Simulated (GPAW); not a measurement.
# 1T-SbSeBr monolayer in an electric field, part 2 of 2

How does 1T-SbSeBr monolayer screen a perpendicular field?

GPAW 26.7.0; GPAW, PAW setups; layer in a repeated cell with vacuum, relaxation of atoms and in-plane cell (the session's first sound run).

So far. Step 8 (In a field): The dipole is now 0.0806 e Å, against 0.039 in the run without a field. Step 9 (Field on): The dipole is now 0.123 e Å, against 0.039 in the run without a field.

**10. In a field**

Level of this step: GPAW, PAW setups; slab in vacuum (GPAW).

Contents of run.py:

```python
import json
import numpy as np
from ase import Atoms
from gpaw import GPAW, PW
from gpaw.external import ConstantElectricField

slab = Atoms(
    ['Br', 'Sb', 'Se'],
    positions=[
        [2.03688, 1.17599, 8.00000],
        [0.00000, 0.00000, 9.88844],
        [0.00000, 2.35198, 11.41798]],
    cell=[[4.07376, 0.0, 0.0], [-2.03688, 3.52797, 0.0], [0.0, 0.0, 19.418]],
    pbc=[True, True, False])

slab.calc = GPAW(mode=PW(400), xc='PBE', kpts={'size': (9, 9, 1), 'gamma': True},
                 occupations={'name': 'fermi-dirac', 'width': 0.05}, nbands='160%',
                 convergence={'density': 1e-05}, maxiter=200,
                 poissonsolver={'dipolelayer': 'xy'},
                 external=ConstantElectricField(0.3, [0, 0, 1]),
                 symmetry={'tolerance': 1e-3}, txt='slab.txt')
result = {}
energy = slab.get_potential_energy()
fermi = slab.calc.get_fermi_level()
v = slab.calc.get_electrostatic_potential().mean((0, 1)) - fermi
n = slab.calc.get_pseudo_density().mean((0, 1))
L = slab.cell[2, 2]
z = np.arange(len(v)) * L / len(v)
low, high = slab.positions[:, 2].min(), slab.positions[:, 2].max()
below, above = np.interp([low - 5.8, high + 5.8], z, v)
slopes = [np.interp(x, z, np.gradient(v, z)) for x in (low - 5.8, high + 5.8)]
eps = np.array([[slab.calc.get_eigenvalues(k, s) for k in range(len(slab.calc.get_ibz_k_points()))]
                for s in range(slab.calc.get_number_of_spins())]) - fermi
top, bottom = eps[eps < 0].max(), eps[eps > 0].min()
dipole = slab.get_dipole_moment()[2]
print(f'energy {energy:.4f} eV, Fermi level {fermi:.4f} eV, dipole {dipole:.5f} e A')
print(f'potential 5.8 A off the faces, from the Fermi level: lower {below:.4f} eV, upper {above:.4f} eV')
print(f'slope of the potential there: lower {slopes[0]:.5f}, upper {slopes[1]:.5f} eV/A')
print(f'nearest levels on the mesh: {top:.4f} and {bottom:.4f} eV')
print('magnetic moment', round(slab.get_magnetic_moment(), 3))
result.update(energy=energy, fermi=fermi, dipole=dipole, below=below, above=above, slopes=slopes, edges=[top, bottom],
              z=z.tolist(), v=v.tolist(), n=n.tolist(), positions=slab.positions.tolist(),
              forces=slab.get_forces(apply_constraint=False).tolist(), moments=slab.get_magnetic_moments().tolist())
json.dump(result, open('result.json', 'w'))
```

The run is started by

```sh
$ OMP_NUM_THREADS=1 OPENBLAS_NUM_THREADS=1 python run.py
```

What it wrote:

```text
energy -10.7047 eV, Fermi level -2.2105 eV, dipole 0.16446 e A
potential 5.8 A off the faces, from the Fermi level: lower 6.3642 eV, upper 4.2936 eV
slope of the potential there: lower -0.00004, upper 0.00004 eV/A
nearest levels on the mesh: -0.6374 and 0.5374 eV
magnetic moment 0.0
```

Elapsed: 38 s, on 1 thread of Intel Xeon Platinum 8375C at 2.90GHz (Ice Lake), shared host; peak memory 0.32 GiB.

The dipole is now 0.164 e Å, against 0.039 in the run without a field.

**11. The series**

The members are put on one axis.

This step: induced dipole against applied field (GPAW 26.7.0).

Dipole along the normal against field:

```csv
field (V/Å),dipole along the normal (e·Å)
-0.200,-0.0454
-0.100,-0.00333
-0.050,0.0177
0.000,0.0388
0.050,0.0596
0.100,0.0806
0.200,0.123
0.300,0.164
```

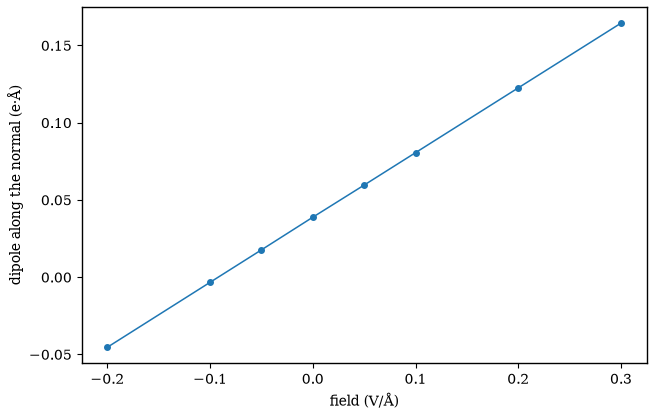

Dipole along the normal, plotted against field.

**12. A changed run**

One more run, with changed settings.

This step: GPAW, PAW setups; slab in vacuum (GPAW 26.7.0).

Changes to run.py since step 10:

```diff
@@ -4,3 +4,2 @@
 from gpaw import GPAW, PW
-from gpaw.external import ConstantElectricField
 
@@ -15,7 +14,6 @@
 
-slab.calc = GPAW(mode=PW(400), xc='PBE', kpts={'size': (9, 9, 1), 'gamma': True},
+slab.calc = GPAW(mode=PW(400), xc='pbe96', kpts={'size': (9, 9, 1), 'gamma': True},
                  occupations={'name': 'fermi-dirac', 'width': 0.05}, nbands='160%',
-                 convergence={'density': 1e-05}, maxiter=200,
+                 convergence={'density': 1e-05}, maxiter=75,
                  poissonsolver={'dipolelayer': 'xy'},
-                 external=ConstantElectricField(0.3, [0, 0, 1]),
                  symmetry={'tolerance': 1e-3}, txt='slab.txt')
```

What it wrote:

```text
NameError: Unknown functional: pbe96.
```

Wall time 0.61 s (1 thread); peak memory 0.1 GiB.

The input was rejected at the start.

The program's message: “NameError: Unknown functional: pbe96.”

The change that led to it: xc = "pbe96".

**13. Results**

```
work function, upper and lower face (Fermi level placed in the gap by the smearing) : 5.107 and 5.594 eV
ionisation energy from the upper face (highest filled level on the mesh)            : 5.75 eV
electron affinity from the upper face (lowest empty Kohn-Sham level on the mesh)    : 4.56 eV
dipole along the normal                                                             : 0.0388 e Å
induced dipole per field                                                            : 0.420 e Å per V/Å
out-of-plane polarisability per area, α/(ε0 A)                                      : 5.28 Å
```

In words: The field induces 0.420 e Å per V/Å, a polarisable thickness α/(ε0 A) of 5.28 Å beside 3.42 Å between the outermost nuclei. A perfect conductor would give the distance between its two image planes; a dielectric of thickness t gives t(1 - 1/ε). The two faces differ by 0.49 eV, the step that the slab's dipole makes (e p/(ε0 A) gives 0.49 eV), so the dipole layer is needed. The levels nearest the Fermi level on the mesh lie 1.19 eV apart, so the slab is gapped there: the smearing puts the Fermi level inside the gap, and from either face the ionisation energy is the work function plus 0.64 eV. Both are Kohn-Sham levels on the mesh, and semilocal gaps are too small, so the affinity tends to come out too large and the ionisation energy too small. The induced dipole is linear in the field over this range. With elements this heavy, spin-orbit coupling can move band edges by tenths of an eV. The relaxation of atoms and cell ran in a fully periodic cell without the dipole layer, so the atoms of this polar layer felt a small spurious field. The layer's cell and atoms come from the relaxation; spin-orbit coupling and temperature are left out.

[Logs are printed without paths, hosts, clocks, repeated set-up lines and the standing remarks that a program may print on its own settings, such as how far it seeks lower states.]

[Hosts, paths, dates, database ids (printed as entryN), source tags and the programs' standing remarks are cut or masked in the printed files.]
